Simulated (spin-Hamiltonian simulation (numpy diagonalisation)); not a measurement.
# Angular dependence of the EPR lines of a nitrogen-centred radical

Each point is a computed resonance of a nitrogen-centred radical at 9.4 GHz for one direction of the field in the xy plane. Spin S = 1/2; g = 2.0072, 2.0058 and 2.0022 along x, y and z; A⊥(¹⁴N) = 5.41 MHz and A∥(¹⁴N) = 94.1 MHz.

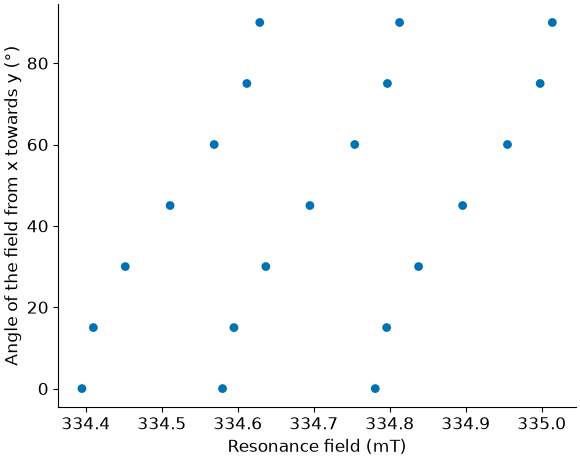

The ¹⁴N nucleus, with spin 1, splits the resonance into three. With the field along x the lines run from 334.4 to 334.8 mT, so |A| = g μ_B ΔB/h = 5.42 MHz for a mean step of 0.19 mT. With the field along y the lines run from 334.6 to 335.0 mT, so |A| = g μ_B ΔB/h = 5.40 MHz for a mean step of 0.19 mT.
